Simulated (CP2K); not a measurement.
# Toluene: bond lengths and angles

Toluene (C₇H₈), its geometry optimised with PBE in CP2K. Hydrogen atoms carry no label.

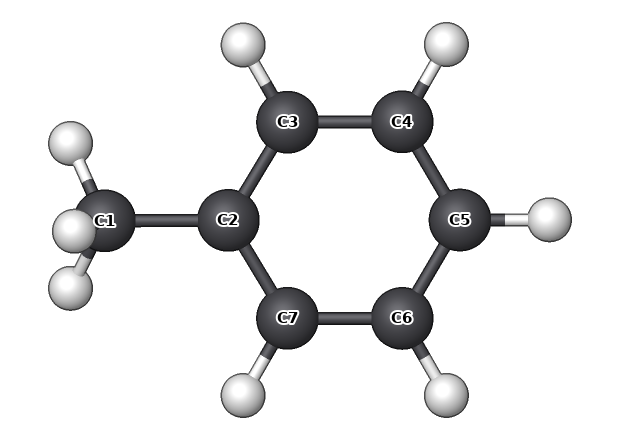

All atoms other than hydrogen lie in one plane, to within 0.01 Å. Among the bonds without hydrogen the shortest is a C–C bond with 1.397 Å, the longest a C–C bond with 1.508 Å. The six bonds of the carbon ring measure 1.397–1.404 Å, between a single bond (about 1.54 Å) and a double bond (about 1.34 Å), as usual in a benzene ring.

| bond | length (Å) |
| --- | --- |
| C1–C2 | 1.508 |
| C2–C3 | 1.404 |
| C2–C7 | 1.404 |
| C3–C4 | 1.397 |
| C4–C5 | 1.398 |
| C5–C6 | 1.398 |
| C6–C7 | 1.398 |

| angle | degrees |
| --- | --- |
| C1–C2–C3 | 121.0 |
| C1–C2–C7 | 120.9 |
| C3–C2–C7 | 118.1 |
| C2–C3–C4 | 121.1 |
| C3–C4–C5 | 120.2 |
| C4–C5–C6 | 119.4 |
| C5–C6–C7 | 120.2 |
| C2–C7–C6 | 121.1 |

The run (CP2K, relaxation, PBE, C7H8, 15 atoms, basis TZV2P-MOLOPT) took 77 s on 4 threads of Arm Neoverse V2, shared host.
